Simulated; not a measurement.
**Single-point calculation of LuP**

System: LuP (2 atoms in the cell).
Method: DFT, PBEsol, plane waves, PAW, no spin polarisation.

The structure was built on a prototype by a generator. The geometry comes from this level: r2SCAN. It belongs to a series of runs on one base structure; here: drawn settings. Figures and captions count atoms from 1; the log counts them from 0 in places.

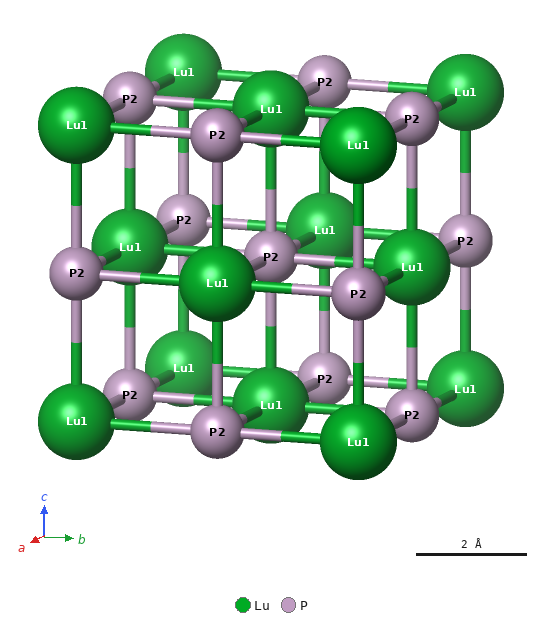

**Figure 1.** The input geometry (ball-and-stick view of the cell 4 times as large as that of the calculation, set on its symmetry axes, seen slightly off an axis; atoms are numbered from 1 in the order of the input). An atom can appear more than once, as a periodic image.

**Input file**
```yaml
crystal:
  lattice:
    - [0.0, 2.7599572933, 2.7599572933]
    - [2.7599572933, 0.0, 2.7599572933]
    - [2.7599572933, 2.7599572933, 0.0]
  atoms:
    - { symbol: Lu, position: [0.0, 0.0, 0.0] }
    - { symbol: P, position: [0.5, 0.5, 0.5] }
kpoints:
  mp_grid: { grid: [8, 8, 8] }
hamiltonian:
  xc: pbesol
scf:
  occupations: { method: fermi_dirac, width: 0.02 }
output:
  optics:
    e_range: [0.5, 6]
    de: 0.2
    sigma: 0.15
    scissors: 0
    scheme: gaussian
    drude_damping: 0.2
    bands: auto
```

Run as:
```bash
dft run input.yaml --threads 4 --pin off --max-ram 3686MiB --backend cpu --events-out ev --progress --plain --runs-dir out
```

**The program's output**
```
Engine: dft, aarch64-unknown-linux-gnu
Pseudopotentials: kind: paw
Pseudopotential: Lu, paw, valence charge 25, recommended cutoff 420 eV (normal), Lu.paw
Pseudopotential: P, paw, valence charge 5, recommended cutoff 420 eV (normal), P.paw
Functional definition: PBEsol
  exchange = pbesol_x
  correlation = pbesol_c
Crystal: 2 atoms, lattice volume = 42.047 Å³
Basis set: ecut = 420 eV, 869 PW (Γ)
Bands: 19, of which v1, the nominal top of the filled ones, is band 15 counted from 1 (14 counted from 0)
Symmetry: 48 space group operations
Space group: Fm-3m (ITA 225), of the structure as read, at distance tolerance 3.5e-5 Å
k-points: 29 of 512
Non-local potential: Lu, projectors of the file, l = 0: 3, l = 1: 2, l = 2: 2, l = 3: 3
Non-local potential: P, projectors of the file, l = 0: 2, l = 1: 2, l = 2: 2
PAW form: soft (Blöchl's): semilocal exchange-correlation on the pseudo side does not see the compensation charge
PAW frozen core: Lu, regenerated for the run's functional, and the local potential with it (the file was generated under x = pbe(κ = 0.804, μ = 0.2195149727645171), c = pbe(β = 0.06672455060314922))
PAW frozen core: P, regenerated for the run's functional, and the local potential with it (the file was generated under x = pbe(κ = 0.804, μ = 0.2195149727645171), c = pbe(β = 0.06672455060314922))
PAW one-centre angular grid: Lu, 590 points (default); XC on 64 Gauss nodes
PAW one-centre angular grid: P, 110 points (default); XC on 64 Gauss nodes
Initial density: superposition of atomic densities (neutral atoms: chi_scale 0, normalization atom), corrected by the library's trained network
Initial wavefunctions: pseudopotential atomic-orbital guess
Functional: x = pbesol(κ = 0.804, μ = 0.12345679012345678), c = pbesol(β = 0.046)
SCF iter   1: F=—  HF=-15354.728256 eV  |F-HF|=—  |Δ(HF+E_count)|=         —  Δρ=3.41e-3  dr2=8.55e-3  ethr=1.77e-3  ⟨swp⟩=5.8  Hψ=3217  notcnv=0
preconditioner: auto → none  [insulator: Δε(μ)=0.303 eV  Ē_g=12.902 eV  σ=0.020 eV  W_gap=0.50  n_scr=14 (ndim 8)  ℏωp=30.3 eV  f_vac=0.000  D(μ)=0.59/eV (n_scr^D=0)  ε∞_Penn≈6.5]
SCF iter   2: F=—  HF=-15354.724565 eV  |F-HF|=—  |Δ(HF+E_count)|=   3.69e-3  Δρ=9.67e-4  dr2=4.07e-4  ethr=2.85e-5  ⟨swp⟩=3.3  Hψ=1501  notcnv=0  defer=1
SCF iter   3: F=—  HF=-15354.724481 eV  |F-HF|=—  |Δ(HF+E_count)|=   8.42e-5  Δρ=4.83e-4  dr2=4.10e-5  ethr=1.36e-6  ⟨swp⟩=2.3  Hψ=990  notcnv=0  defer=1
SCF iter   4: F=—  HF=-15354.724504 eV  |F-HF|=—  |Δ(HF+E_count)|=   2.31e-5  Δρ=1.97e-4  dr2=1.23e-5  ethr=1.37e-7  ⟨swp⟩=3.4  Hψ=1330  notcnv=0  defer=1
SCF iter   5: F=—  HF=-15354.724492 eV  |F-HF|=—  |Δ(HF+E_count)|=   1.22e-5  Δρ=4.52e-5  dr2=8.91e-7  ethr=4.09e-8  ⟨swp⟩=3.0  Hψ=1178  notcnv=0  defer=1
SCF iter   6: F=—  HF=-15354.724490 eV  |F-HF|=—  |Δ(HF+E_count)|=   1.88e-6  Δρ=1.34e-5  dr2=6.59e-8  ethr=2.97e-9  ⟨swp⟩=2.3  Hψ=972  notcnv=0  defer=1
SCF iter   7: F=—  HF=-15354.724490 eV  |F-HF|=—  |Δ(HF+E_count)|=   1.48e-8  Δρ=8.08e-7  dr2=9.42e-11  ethr=2.20e-10  ⟨swp⟩=2.1  Hψ=931  notcnv=0  defer=1
SCF iter   8: F=—  HF=-15354.724490 eV  |F-HF|=—  |Δ(HF+E_count)|=  1.27e-10  Δρ=3.76e-7  dr2=5.62e-11  ethr=1.00e-12  ⟨swp⟩=6.7  Hψ=2675  notcnv=0
SCF iter   9: F=-15354.724490 eV  HF=-15354.724490 eV  |F-HF|=5.46e-12  |Δ(HF+E_count)|=  1.09e-11  Δρ=8.10e-8  dr2=3.67e-12  ethr=1.00e-12  ⟨swp⟩=3.0  Hψ=2079  notcnv=0
SCF 1 converged in 9 iterations: F = -15354.724490 eV  dr2 = 3.67e-12
  greatest PAW one-centre occupation: 0.998 electrons in one spin orbital (limit 2), on the Lu atom at site 0 (counted from 0), in its partial waves of l = 0
NSCF: frozen V_eff on 29 k-points
Optics k sum: 0 of 29 k-points
Optics k sum: 2 of 29 k-points
Optics k sum: 3 of 29 k-points
Optics k sum: 5 of 29 k-points
Optics k sum: 6 of 29 k-points
Optics k sum: 8 of 29 k-points
Optics k sum: 9 of 29 k-points
Optics k sum: 11 of 29 k-points
Optics k sum: 12 of 29 k-points
Optics k sum: 14 of 29 k-points
Optics k sum: 15 of 29 k-points
Optics k sum: 16 of 29 k-points
Optics k sum: 18 of 29 k-points
Optics k sum: 19 of 29 k-points
Optics k sum: 21 of 29 k-points
Optics k sum: 22 of 29 k-points
Optics k sum: 24 of 29 k-points
Optics k sum: 25 of 29 k-points
Optics k sum: 27 of 29 k-points
Optics k sum: 28 of 29 k-points
Optics k sum: 29 of 29 k-points
Optics k sum: 0 of 29 k-points
Optics k sum: 2 of 29 k-points
Optics k sum: 3 of 29 k-points
Optics k sum: 5 of 29 k-points
Optics k sum: 6 of 29 k-points
Optics k sum: 8 of 29 k-points
Optics k sum: 9 of 29 k-points
Optics k sum: 11 of 29 k-points
Optics k sum: 12 of 29 k-points
Optics k sum: 14 of 29 k-points
Optics k sum: 15 of 29 k-points
Optics k sum: 16 of 29 k-points
Optics k sum: 18 of 29 k-points
Optics k sum: 19 of 29 k-points
Optics k sum: 21 of 29 k-points
Optics k sum: 22 of 29 k-points
Optics k sum: 24 of 29 k-points
Optics k sum: 25 of 29 k-points
Optics k sum: 27 of 29 k-points
Optics k sum: 28 of 29 k-points
Optics k sum: 29 of 29 k-points
Optics k sum: 0 of 29 k-points
Optics k sum: 2 of 29 k-points
Optics k sum: 3 of 29 k-points
Optics k sum: 5 of 29 k-points
Optics k sum: 6 of 29 k-points
Optics k sum: 8 of 29 k-points
Optics k sum: 9 of 29 k-points
Optics k sum: 11 of 29 k-points
Optics k sum: 12 of 29 k-points
Optics k sum: 14 of 29 k-points
Optics k sum: 15 of 29 k-points
Optics k sum: 16 of 29 k-points
Optics k sum: 18 of 29 k-points
Optics k sum: 19 of 29 k-points
Optics k sum: 21 of 29 k-points
Optics k sum: 22 of 29 k-points
Optics k sum: 24 of 29 k-points
Optics k sum: 25 of 29 k-points
Optics k sum: 27 of 29 k-points
Optics k sum: 28 of 29 k-points
Optics k sum: 29 of 29 k-points
Optics k sum: 0 of 29 k-points
Optics k sum: 2 of 29 k-points
Optics k sum: 3 of 29 k-points
Optics k sum: 5 of 29 k-points
Optics k sum: 6 of 29 k-points
Optics k sum: 8 of 29 k-points
Optics k sum: 9 of 29 k-points
Optics k sum: 11 of 29 k-points
Optics k sum: 12 of 29 k-points
Optics k sum: 14 of 29 k-points
Optics k sum: 15 of 29 k-points
Optics k sum: 16 of 29 k-points
Optics k sum: 18 of 29 k-points
Optics k sum: 19 of 29 k-points
Optics k sum: 21 of 29 k-points
Optics k sum: 22 of 29 k-points
Optics k sum: 24 of 29 k-points
Optics k sum: 25 of 29 k-points
Optics k sum: 27 of 29 k-points
Optics k sum: 28 of 29 k-points
Optics k sum: 29 of 29 k-points
Optics k sum: 0 of 29 k-points
Optics k sum: 2 of 29 k-points
Optics k sum: 3 of 29 k-points
Optics k sum: 5 of 29 k-points
Optics k sum: 6 of 29 k-points
Optics k sum: 8 of 29 k-points
Optics k sum: 9 of 29 k-points
Optics k sum: 11 of 29 k-points
Optics k sum: 12 of 29 k-points
Optics k sum: 14 of 29 k-points
Optics k sum: 15 of 29 k-points
Optics k sum: 16 of 29 k-points
Optics k sum: 18 of 29 k-points
Optics k sum: 19 of 29 k-points
Optics k sum: 21 of 29 k-points
Optics k sum: 22 of 29 k-points
Optics k sum: 24 of 29 k-points
Optics k sum: 25 of 29 k-points
Optics k sum: 27 of 29 k-points
Optics k sum: 28 of 29 k-points
Optics k sum: 29 of 29 k-points
output.optics: what the bands over the 71 summed would add to eps1, eps2 and the energy-loss function is held between a lower and an upper bound (5 Lanczos steps). eps1, eps2 and their loss function (loss_summed_bands) are given on every row as the summed bands alone make them. Along an axis, on a row where the two bounds hold the loss function to about 1 % of the greater of itself and 0.5 % of |1/eps|, its cell (loss_completed) is given, with the completed eps1 and eps2 that it is formed of (a cell that is left empty reads nan in the table and null in the record). The two bounds hold it so along every axis on all 28 rows up to 6.000 eV. The run works to bound the rows up to 40.775 eV and no higher ones: a peak of the loss function over that energy may be left empty with no warning. To have the run work for it, set output.optics.bands.spectra_wanted_up_to to a higher energy. perfect_screening_sum, loss_f_sum_n_eff and, beside carriers, perfect_screening_limit are those of loss_summed_bands: over the bounded function the two sums would run over rows that are not all bounded, and lack what the bands left out lay past the top of the energy grid. Bounded is said of the bands left out alone, which are those that the basis at basis.ecutwfc holds: it says nothing of that cutoff, of the k-point mesh, of what the sum inside its cells errs by (eps2_relative_error), of the factors of all_electron_strengths, nor of how far the SCF is converged. The bands left out are taken at the k-points, and what their mean over the points' cells stands off that by is in neither bound: the run's estimate of it, which the test of a row counts in, is 0.00 % of |eps| at the most among the values given; where the mean stood off by over 0.5 % the points' spread read 0.1 to 3 times that
SCF converged after 9 iterations
Free energy (F): -15354.724490 eV
Harris-Foulkes:  -15354.724490 eV  (|F-HF|=5.46e-12)
Internal energy: -15354.723835 eV  (E = F + TS)
E sigma→0 (E₀):  -15354.724162 eV
Entropy (-TS):   -0.000655 eV (-0.327 meV/atom)
Fermi energy:    12.361406 eV
--- Per-component energies (eV) ---
  E_band       = 8.658686
  E_kinetic    = 490.808867
  E_local      = -7142.793340  (includes V_loc(G=0)·N_el)
  E_nonlocal   = 614.883348
  E_hartree    = 3011.599016
  E_xc         = -279.132891
  E_vxc        = -320.337754  (∫ρ·V_xc dr)
  E_paw        = -7808.852588  (= ΣΔE_a)
  E_vpaw       = 342.899493  (= ΣTr[D̂ρ^β])
  E_aug_tail   = 0.000038  (compensation charges beyond the density's cutoff)
  E_ewald      = -4242.474548
  E_core_change = 1.238264  (= ΣΔE_core)
  E_smearing   = -0.000655  (= −TS)
  E_closure    = 0.000000  (closes the sum)
  Σ components = -15354.724490   (vs F -15354.724490, Δ=0.00e0)
--- Band table (eV; the first three rows and the last of 29) ---
  k-point 0: bands = ["-43.1847", "-13.8256", "-13.8256", "-13.8256", "1.3626", "7.9411", "7.9411", "7.9411", "7.9923", "8.0488", "8.0488", "8.0488", "13.0554", "13.0554", "13.0554", "14.0076", "14.0076", "14.0076", "14.8650"]
  k-point 1: bands = ["-43.1839", "-13.8537", "-13.8286", "-13.8286", "1.5830", "7.9323", "7.9507", "7.9507", "7.9958", "8.0423", "8.0423", "8.0490", "11.6521", "12.2075", "12.2075", "14.3731", "14.3731", "14.4674", "15.9356"]
  k-point 2: bands = ["-43.1820", "-13.9204", "-13.8359", "-13.8359", "2.1861", "7.9025", "7.9774", "7.9774", "8.0046", "8.0278", "8.0278", "8.0497", "9.7823", "11.2021", "11.2021", "14.8236", "15.1732", "15.1732", "17.8237"]
  k-point 28: bands = ["-43.1774", "-13.9368", "-13.9368", "-13.8944", "3.1875", "7.9595", "7.9981", "7.9981", "8.0243", "8.0243", "8.0332", "8.0475", "9.7525", "9.7525", "9.8093", "15.6414", "15.6414", "16.0083", "18.1642"]
```

**File optics_head.txt**
```
# E[eV]	eps2_interband_xx	eps2_interband_yy	eps2_interband_zz	eps2_interband_xy	eps2_interband_xz	eps2_interband_yz	eps1_interband_xx	eps1_interband_yy	eps1_interband_zz	eps1_interband_xy	eps1_interband_xz	eps1_interband_yz	eps2_xx	eps2_yy	eps2_zz	eps2_xy	eps2_xz	eps2_yz	eps1_xx	eps1_yy	eps1_zz	eps1
# format = dft-optics/6
# intraband_term = drude
# n_periodic_directions = 3
# eps1_interband_at_0(xx yy zz xy xz yz) = 31.686378 31.686378 31.686378 0.000000 -0.000000 -0.000000
# eps1_interband_at_0_completed(xx yy zz) = 31.714118 31.714118 31.714118
# k_sum = mesh_cells
# eps2_relative_error = 0.0007
# drude_weight_relative_error = 0.0249
# eps1_interband_at_0_relative_error = 0.0037
# f_sum_interband_n_eff(xx yy zz) = 17.398478 17.398478 17.398478
# f_sum_interband_n_eff_momentum_only(xx yy zz) = 15.589101 15.589101 15.589101
# fermi_ev = 12.438767
# fermi_mp_grid = 8 8 8
# fermi_mp_shift = 0 0 0
# occupation_method = fermi_dirac
# smearing_width_ev = 2e-2
# drude_damping_ev = 2e-1
# drude_plasma_energy_squared_ev2(xx yy zz xy xz yz) = 7.831332 7.831332 7.831332 0.000000 -0.000000 0.000000
# drude_plasma_energy_ev(xx yy zz) = 2.798452 2.798452 2.798452
# f_sum_intraband_n_eff(xx yy zz) = 0.238813 0.238813 0.238813
# unresolved_interband_energy_squared_ev2(xx yy zz xy xz yz) = 0.000000 0.000000 0.000000 0.000000 0.000000 0.000000
# f_sum_unresolved_interband_n_eff(xx yy zz) = 0.000000 0.000000 0.000000
# f_sum_n_eff(xx yy zz) = 17.637291 17.637291 17.637291 of n_electrons = 30.000000
# loss_f_sum_n_eff(xx yy zz) = 17.636740 17.636740 17.636740
# perfect_screening_sum(xx yy zz) = 1.000000 1.000000 1.000000
# perfect_screening_sum_on_rows(xx yy zz) = 1.001940 1.001940 1.001940
# perfect_screening_limit(xx yy zz) = 1.000000 1.000000 1.000000
# the maxima of the summed bands' own loss function (the loss_summed_bands columns) are measured between the rows too: peak_sampling_summed_bands says what part of their heights the rows count for, and missed_extrema_summed_bands lists those of which they count for under four fifths, the half width
# peak_sampling_summed_bands_xx(least_part_sampled least_sampled_at_ev n_extrema n_missed) = 9.693473e-1 0.6181767772286514 3 0
# peak_sampling_summed_bands_yy(least_part_sampled least_sampled_at_ev n_extrema n_missed) = 9.693473e-1 0.6181767772286514 3 0
# peak_sampling_summed_bands_zz(least_part_sampled least_sampled_at_ev n_extrema n_missed) = 9.693473e-1 0.6181767772286514 3 0
# peak_sampling_completed and missed_extrema_completed say the same of the loss function that is bounded in the bands left out (the loss_completed columns), of its maxima between two points that are bounded alone
# peak_sampling_completed_xx(least_part_sampled least_sampled_at_ev n_extrema n_missed) = 9.701903e-1 0.6179201758661425 3 0
# peak_sampling_completed_yy(least_part_sampled least_sampled_at_ev n_extrema n_missed) = 9.701903e-1 0.6179201758661425 3 0
# peak_sampling_completed_zz(least_part_sampled least_sampled_at_ev n_extrema n_missed) = 9.701903e-1 0.6179201758661425 3 0
# n_bands = 71
# n_bands_set_by = photon_energy
# the loss_summed_bands columns' heights are not shown to be converged in n_bands (drawn for output.optics.bands)
# valid_up_to_ev = 57.205432
# evaluated_top_ev = 117.000000
# all_electron_strengths = true
# band_completion = completed
# the eps1, eps2 and loss_summed_bands columns, and eps_inf_summed_bands or eps1_interband_at_0, are the summed bands' own on every row. eps_inf is eps_inf_completed where that is given along all three axes. loss_summed_bands is the loss function of that eps1 and eps2 (beside carriers the total's).
# response = whole
# tolerance = 0.01
# method = lanczos_chains
# lanczos_steps = 5
# chains_run = together
# ended_by = wanted_rows_settled
# boundable_up_to_ev = 57.205432
# wanted_up_to_ev = 40.774884
# the run works to bound the rows up to wanted_up_to_ev and no higher ones, so that a peak of the completed columns over that energy may read nan with no warning: a higher spectra_wanted_up_to under output.optics.bands (a deck at auto types it in the place of auto) has the run work for it too
# change_inside_cells = 0.0000 (estimated)
# the bands left out are taken at the k-points, and what their mean over the points' cells stands off that by is in neither bound: this much, as a part of |eps| at the most among the values given, which the test of a row counts in (under method = linear_solves it holds an estimate of how far a sum a
# bound_at_0(xx yy zz) = bounded bounded bounded
# rows_by_bound_xx(bounded bounds_too_wide limited_by_band_error limited_by_mesh_spread above_boundable_range not_finite) = 28 0 0 0 0 0
# rows_by_bound_yy(bounded bounds_too_wide limited_by_band_error limited_by_mesh_spread above_boundable_range not_finite) = 28 0 0 0 0 0
# rows_by_bound_zz(bounded bounds_too_wide limited_by_band_error limited_by_mesh_spread above_boundable_range not_finite) = 28 0 0 0 0 0
# bounded_ranges_ev_xx = 0.600000-6.000000
# bounded_ranges_ev_yy = 0.600000-6.000000
# bounded_ranges_ev_zz = 0.600000-6.000000
```

**Key numbers**

- outcome: converged
- space group (tolerance 0.01 Å): Fm-3m (225)
- electrons treated: 30
- free energy: −15354.7245 eV
- Fermi energy: 12.361 eV
- band gap: none (metallic)
- hardware: 4 threads of Arm Neoverse V2, 24 GiB of memory available, shared host
- wall time: 51 s (CPU time 3.1 min)
- peak memory: 0.91 GiB

**Remarks**

Settings chosen away from the usual ones: drawn settings. The program warns: the optical spectrum is taken on partly filled bands.
